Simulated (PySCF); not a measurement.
## Run report: C3H17BSi4, NMR shielding calculation

C3H17BSi4, SMILES CB(C)[SiH2][Si](C)([SiH3])[SiH3], computed with GIAO PBE0/pcSseg-1 NMR shielding, non-relativistic, gas phase (PySCF 2.14.0).

The geometry comes from this level: GFN2-xTB. It belongs to a series of runs on one base structure; here: H on Si replaced by BMe2. Figures and captions count atoms from 1; the log counts them from 0 in places.

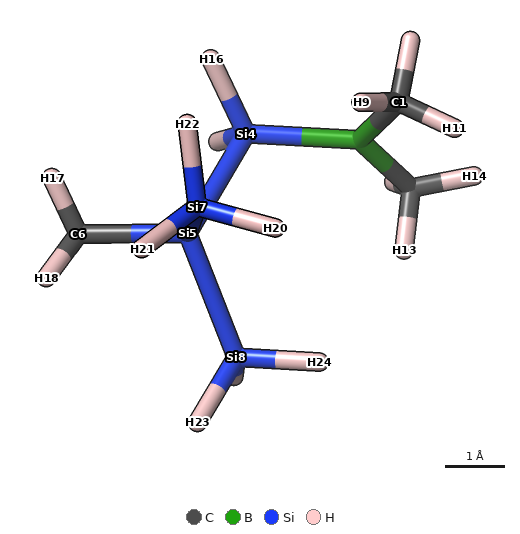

The structure as given in the input (stick view, seen at a tilt; atoms are numbered from 1 in the order of the input).

Input:
```
{"job": {"kind": "nmr", "xc": "PBE0", "basis": "pcSseg-1"}, "charge": 0, "multiplicity": 1}
C     -2.548434    -1.226332     0.906661
B     -2.140097    -0.144179    -0.164594
C     -2.864935     1.255098    -0.152755
Si    -0.658025    -0.491814    -1.382108
Si     1.369305    -0.022200    -0.243460
C      2.779510    -0.149992    -1.541010
Si     1.815213    -1.608150     1.415074
Si     1.424731     2.153068     0.608310
H     -1.711033    -1.833234     1.249997
H     -3.249336    -1.924451     0.443737
H     -3.053928    -0.821117     1.782393
H     -3.018255     1.677546    -1.144907
H     -2.216484     1.960602     0.372977
H     -3.820752     1.265738     0.369469
H     -0.672586     0.278072    -2.643648
H     -0.565345    -1.885107    -1.867377
H      2.805267    -1.136925    -1.994062
H      3.756510     0.034473    -1.101562
H      2.639705     0.570634    -2.341801
H      1.032034    -1.311708     2.620270
H      3.212495    -1.682249     1.852436
H      1.448731    -2.974037     1.024497
H      2.697560     2.554432     1.214445
H      0.414205     2.295712     1.664591
H      1.113010     3.190263    -0.381053
```

The first line tells a small driver script what to run in PySCF; the rest is the geometry in Å.

Machine: 1 CPU thread, shared host.

Launched with:
```bash
OMP_NUM_THREADS=1 python <driver script> task.json out
```

What the program printed:
```
coarse grid: 21384 points
cycle   1  E = -1306.5185061481  dE =  2.879e-02  |g| = 5.149e-01  |ddm| = 4.293e+00
cycle   2  E = -1306.5011109585  dE =  1.740e-02  |g| = 5.707e-01  |ddm| = 9.311e-01
cycle   3  E = -1306.5886601060  dE = -8.755e-02  |g| = 3.269e-02  |ddm| = 5.452e-01
cycle   4  E = -1306.5888829417  dE = -2.228e-04  |g| = 1.958e-02  |ddm| = 6.879e-02
cycle   5  E = -1306.5889964749  dE = -1.135e-04  |g| = 4.051e-03  |ddm| = 2.887e-02
cycle   6  E = -1306.5890008024  dE = -4.327e-06  |g| = 9.151e-04  |ddm| = 6.040e-03
final grid: 183864 points
cycle   7  E = -1306.6296977997  dE = -3.411e-05  |g| = 8.219e-03  |ddm| = 2.851e-02
cycle   8  E = -1306.6296921965  dE =  5.603e-06  |g| = 9.357e-03  |ddm| = 1.555e-02
cycle   9  E = -1306.6297152888  dE = -2.309e-05  |g| = 3.370e-04  |ddm| = 8.408e-03
cycle  10  E = -1306.6297153046  dE = -1.582e-08  |g| = 1.572e-04  |ddm| = 5.828e-04
cycle  11  E = -1306.6297153116  dE = -7.004e-09  |g| = 3.519e-05  |ddm| = 2.264e-04
cycle  12  E = -1306.6297153119  dE = -3.306e-10  |g| = 6.770e-06  |ddm| = 5.130e-05
```

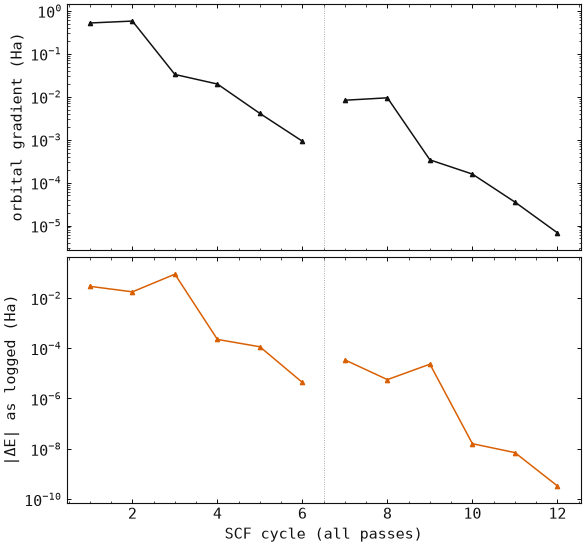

Convergence of the self-consistent field: orbital gradient and size of the energy change against the SCF cycle. The dotted line marks the change from a coarse to the final integration grid. The first 6 cycles use a coarse grid, the final grid takes over at cycle 7, and the field converges after 12 cycles in all.

```
converged SCF energy = -1306.6297153119

GIAO shielding tensors (ppm)
atom      isotropic    diamagn.    paramagn.     s11        s22        s33       span
  0 C      163.115     254.196     -91.081    136.250    171.758    181.339     45.089
  1 B       -7.956     196.251    -204.207    -92.113    -64.553    132.799    224.912
  2 C      162.363     253.511     -91.148    134.869    169.892    182.327     47.458
  3 Si     449.153     883.915    -434.762    408.126    460.024    479.308     71.182
  4 Si     446.189     883.296    -437.107    420.837    431.467    486.263     65.426
  5 C      190.675     251.507     -60.832    187.496    190.903    193.626      6.130
  6 Si     458.057     881.685    -423.629    433.198    455.344    485.627     52.429
  7 Si     459.271     881.991    -422.720    438.312    454.180    485.320     47.008
  8 H       30.049      33.977      -3.929     25.800     29.890     34.455      8.655
  9 H       30.745      29.265       1.480     26.182     29.327     36.728     10.546
 10 H       30.248      31.548      -1.301     27.342     28.798     34.603      7.261
 11 H       29.869      31.017      -1.148     25.529     29.865     34.213      8.685
 12 H       30.688      32.875      -2.188     26.756     29.869     35.438      8.682
 13 H       30.131      29.683       0.448     26.374     28.921     35.099      8.726
 14 H       28.089      32.000      -3.912     25.196     25.819     33.250      8.054
 15 H       27.938      31.838      -3.899     25.368     25.778     32.669      7.302
 16 H       31.249      30.958       0.291     26.156     28.902     38.690     12.535
 17 H       31.314      30.092       1.222     26.161     28.490     39.292     13.131
 18 H       31.316      31.160       0.156     26.106     28.960     38.883     12.777
 19 H       28.312      30.748      -2.436     24.945     26.537     33.455      8.510
 20 H       28.146      30.155      -2.009     24.418     25.750     34.268      9.850
 21 H       28.058      30.433      -2.374     24.471     26.236     33.469      8.998
 22 H       28.163      30.266      -2.103     24.398     25.761     34.331      9.933
 23 H       28.478      31.114      -2.636     24.889     27.080     33.466      8.576
 24 H       28.173      30.595      -2.421     24.786     26.056     33.678      8.892
```

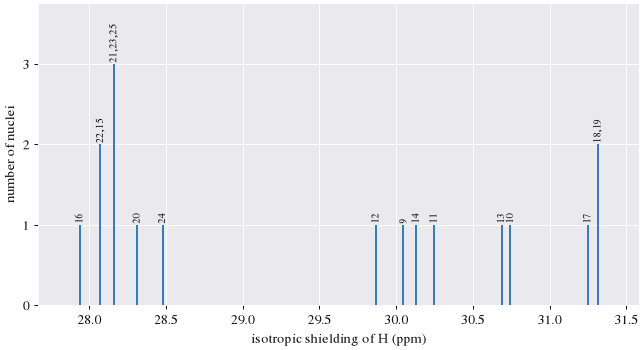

Isotropic shieldings of the hydrogen nuclei in this fixed geometry, labelled by atom number; shielding grows to the right, so chemical shift grows to the left. The least shielded is H16 (27.9 ppm), the most shielded H19 (31.3 ppm).

Summary:

```csv
quantity,value
outcome,converged
total energy,−1306.629715 hartree
HOMO,−7.49 eV
LUMO,−1.60 eV
dipole moment,0.59 D
"isotropic shielding, C",162.4 to 190.7 ppm
"isotropic shielding, B",−8.0 ppm
"isotropic shielding, Si",446.2 to 459.3 ppm
"isotropic shielding, H",27.9 to 31.3 ppm
wall time,75 s
peak memory,1.2 GiB
```

Hardware used: one thread of Arm Neoverse V1. The machine was shared with other jobs.
